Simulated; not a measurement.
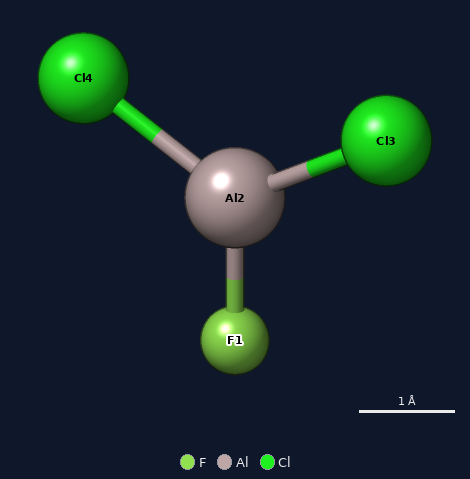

Figure 1. The structure (ball-and-stick view, seen at a tilt; atoms are numbered from 1 in the order of the input). Sticks mark near contacts.

**Run report: AlCl$_{2}$F, single-point calculation**

System: AlCl$_{2}$F, multiplicity 3.
Method: HSE06/STO-3G, UKS.

The geometry is that of the parent species in another charge or spin state. The geometry comes from this level: PBE0-D4/def2-TZVP.

## The program's output
```
Functional definition: HSE06
  name "HSE06"
  parameter a = 0.25
  parameter omega = 0.11/bohr
  exchange = pbe_x - a*pbe_x_sr(omega) + a*exact_x_sr(omega)
  correlation = pbe_c
603 factors; integrals over basis functions are off by at most 2.8e-8 eV
65 factors; integrals over basis functions are off by at most 7.1e-10 eV
mean field evaluation 1: about -33948.5808 eV, gradient 1.6e1 eV
mean field evaluation 2: about -33940.1619 eV, gradient 3.3e1 eV
mean field evaluation 4: about -33951.7093 eV, gradient 8.1e0 eV
mean field evaluation 8: about -33952.4116 eV, gradient 8.9e-1 eV
mean field evaluation 16: about -33952.4372 eV, gradient 1.0e-3 eV
mean field evaluation 32: about -33952.4372 eV, gradient 2.0e-8 eV
mean field evaluation 64: about -33952.0036 eV, gradient 3.0e-2 eV
mean field evaluation 96: about -33952.2607 eV, gradient 2.0e-1 eV
mean field -33952.43720180 eV, -1247.7290533775 hartree, gradient 2.1e-8 eV, S^2 2.001955; 11 other end points of the search recorded, 0 dependent functions left out
reference -33952.43720348 eV, -1247.7290534393 hartree; 29, 27 occupied and 3, 5 virtual orbitals, 603 factors
Total energy: -33952.43720348 eV, -1247.7290534393 hartree
```

This output came from the following input.

## Input file
```yaml
basis:
  gaussian:
    orbitals: STO-3G
crystal:
  periodic: [false, false, false]
  atoms:
    - {symbol: F, position_ang: [0.087420, 0.388220, 1.682350]}
    - {symbol: Al, position_ang: [0.004800, 0.021530, 0.093600]}
    - {symbol: Cl, position_ang: [1.223040, -1.463690, -0.663450]}
    - {symbol: Cl, position_ang: [-1.315270, 1.053930, -1.112510]}
hamiltonian:
  xc: hse06
magnetization:
  spin_polarized: true
  initial_magnetization: 2
accuracy: high
```

Run as:
```bash
dft run run.yaml --threads 1 --pin off --max-ram 3480MiB --events-out events.jsonl --progress --plain --runs-dir runs
```

## Summary

```csv
quantity,value
outcome,converged
total energy,−1247.729053 hartree
basis functions,32
⟨S²⟩,2.002
SCF solution under orbital rotations,stable
hardware,"1 thread of Arm Neoverse V1, 24 GiB of memory available, shared host"
wall time,22 s
peak memory,0.2 GiB
```
